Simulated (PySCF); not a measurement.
The calculation's input:

```
{"job": {"kind": "nmr", "xc": "PBE0", "basis": "pcSseg-1", "pop": false}, "charge": 0, "multiplicity": 1}
C      3.357410     0.147780     0.271098
C      2.088320     0.298956     0.628797
S      0.726840    -0.155106    -0.358220
O      0.913614    -0.761436    -1.709039
C     -1.034879     0.108097     0.255480
C     -1.717522     1.056454    -0.701627
C     -1.698987    -1.245849     0.340839
H      3.617514    -0.277714    -0.680084
H      4.151918     0.449063     0.928114
H      1.727556     0.711462     1.552707
H     -0.863490     0.552786     1.234696
H     -1.688297     0.641960    -1.707139
H     -2.757777     1.195359    -0.412022
H     -1.222660     2.024432    -0.711128
H     -1.670195    -1.727307    -0.634386
H     -1.190627    -1.885183     1.058322
H     -2.738739    -1.133753     0.643593
```

Launched as:

```sh
OMP_NUM_THREADS=1 python ens_run.py task.json out
```

Geometry: GFN2-xTB.

Level of theory: PBE0/pcSseg-1, SCF density, gas phase, non-relativistic (PySCF).

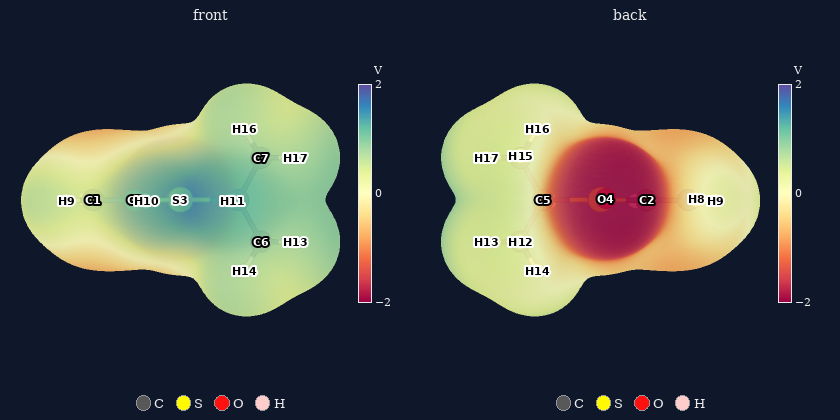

C5H10OS. The molecular electrostatic potential painted on the density surface at 0.001 e/bohr³, seen from the front and from behind; the colour scale runs from red (negative) to blue (positive).

Which sites attract a positive test charge, and which a negative one?

A positive charge is drawn to the negative regions and a negative charge to the positive ones. The most negative region (about −1.9 V) lies over O4, the most positive (about +1.4 V) over H10 and H11. O4 is a likely acceptor of a hydrogen bond.

How polar is the molecule by this calculation?

Its dipole moment is 4.69 D.

Cost: the PBE0/pcSseg-1 NMR shielding run behind this (17 atoms in its input) took 23 s (wall time) on one thread of Arm Neoverse V2, with a peak memory of 0.79 GiB. The host was shared with other jobs.
